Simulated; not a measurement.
```sh
dft run in.yaml --threads 2 --pin off --events-out ev --progress --plain --max-ram 4352MiB
```

```yaml
crystal:
  periodic: [false, false, false]
  atoms:
    - {symbol: B, position_ang: [0.961846, -0.471749, 1.293693]}
    - {symbol: Si, position_ang: [0.628878, -1.213835, -0.651343]}
    - {symbol: N, position_ang: [-0.290939, 0.198465, -0.286732]}
    - {symbol: H, position_ang: [-0.940587, 0.664923, -0.909221]}
    - {symbol: H, position_ang: [-0.264750, 0.714922, 0.625438]}
basis:
  gaussian: {orbitals: def2-TZVPP}
hamiltonian: {xc: r2scan, dispersion: d4}
```

What structure does this define?

Formula BH₂NSi. The point group is Cs. All atoms lie on one plane. Coordination: 1 Si bent; 1 N trigonal planar.

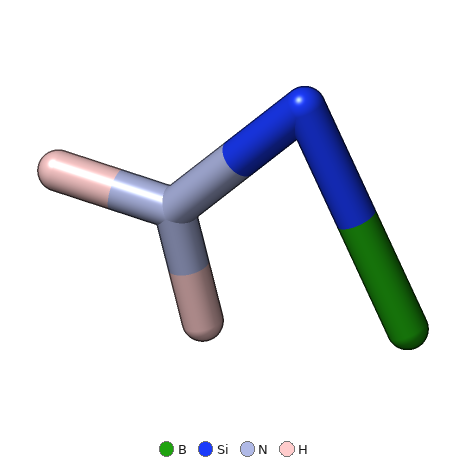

The r2SCAN-D4/def2-TZVPP run behind this (5 atoms in its input) took 1.9 s of wall time on 2 threads of Arm Neoverse V2. The host was shared with other jobs. The program was a development build.
